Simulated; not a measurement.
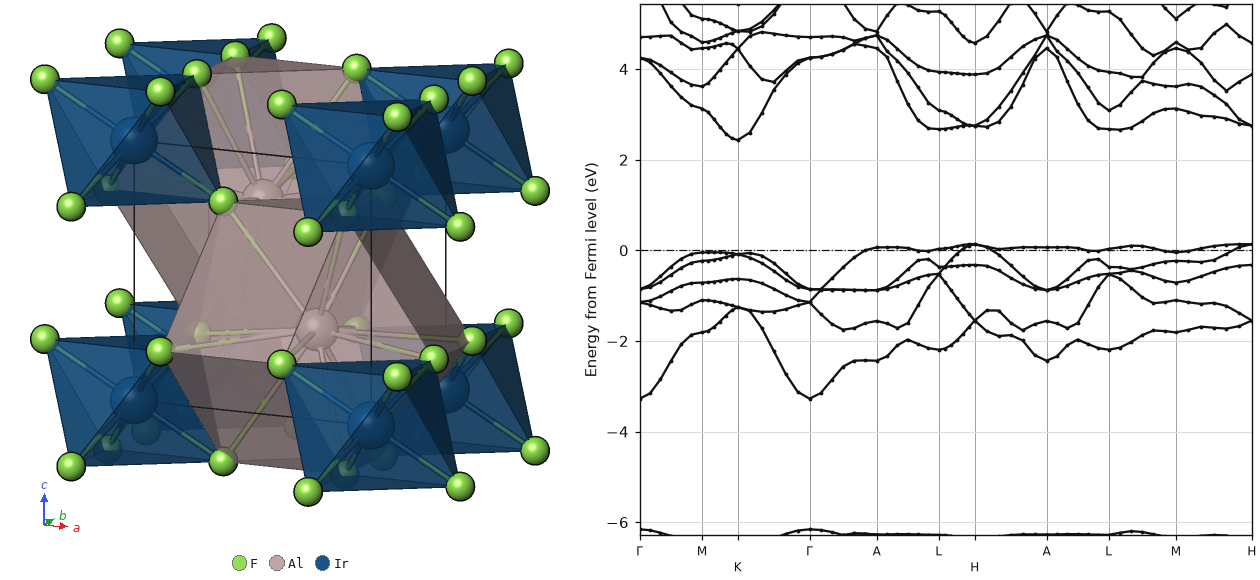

Band structure, beside the structure. Energies are counted from the Fermi level. The path runs straight from each named point to the next. The path has few k points, so lines between them are rough.

The input:

```
crystal:
  lattice:
    - [5.147517, 0.0, 0.0]
    - [-2.573759, 4.457882, 0.0]
    - [0.0, 0.0, 4.135407]
  atoms:
    - { symbol: F, position: [0.1626, 0.8374, 0.226] }
    - { symbol: F, position: [0.1626, 0.3252, 0.226] }
    - { symbol: F, position: [0.6748, 0.8374, 0.226] }
    - { symbol: F, position: [0.8374, 0.1626, 0.774] }
    - { symbol: F, position: [0.3252, 0.1626, 0.774] }
    - { symbol: F, position: [0.8374, 0.6748, 0.774] }
    - { symbol: Al, position: [0.3333, 0.6667, 0.7088] }
    - { symbol: Al, position: [0.6667, 0.3333, 0.2912] }
    - { symbol: Ir, position: [0.0, 0.0, 0.0] }
  symmetry: { tolerance: 0.0003 }
kpoints:
  mp_grid: { grid: [8, 8, 8], shift: [0, 0, 0] }
  band_path:
    path:
      - [0.0, 0.0, 0.0]
      - [0.5, 4.0e-08, 0.0]
      - [0.33333333, 0.33333337, 0.0]
      - [0.0, 0.0, 0.0]
      - [0.0, 0.0, 0.5]
      - [0.5, 4.0e-08, 0.5]
      - [0.33333333, 0.33333337, 0.5]
      - [0.0, 0.0, 0.5]
      - [0.5, 4.0e-08, 0.5]
      - [0.5, 4.0e-08, 0.0]
      - [0.33333333, 0.33333337, 0.5]
    npoints: 6
magnetization:
  spin_polarized: false
scf:
  occupations: { method: fermi_dirac }
  lower_state_search: "off"
  max_iter: 200
hamiltonian:
  pseudopotentials: { kind: paw }
  xc: r2scan
basis:
  ecutwfc: 500
  fft_grid_basis: typed
output:
  forces: true
  stress: true
  eigenvalues: true
  bader: true
  populations: true
  elf: true
  write_potential: true
  volumetric_format: npy
  dos:
    e_range: [-12, 8]
    de: 0.05
    projected: { site_lists: { Al: [Al], F: [F], Ir: [Ir] } }
checkpoint:
  read: saved_state
```

Q: Metal, semiconductor or insulator?

A: A metal: bands cross the Fermi level along this path.

Q: Which levels at H lie nearest to the Fermi level?

A: At H the nearest levels lie 0.32 eV below and 0.14 eV above the Fermi level.

The structure was built from a prototype or by substitution, so it need not be a known phase. The electron count is odd and the run has no spin polarisation, so a magnetic state may lie lower. The atoms aren't at rest in this cell (largest force 9.9 eV/Å), so the relaxed material can differ. The cell is at 77 GPa in this functional. Spin-orbit coupling is left out, which matters for Ir.

Cost: the run behind this (9 atoms in its input) took 2.1 min (wall time) on one thread (processor not recorded). The program was a development build.
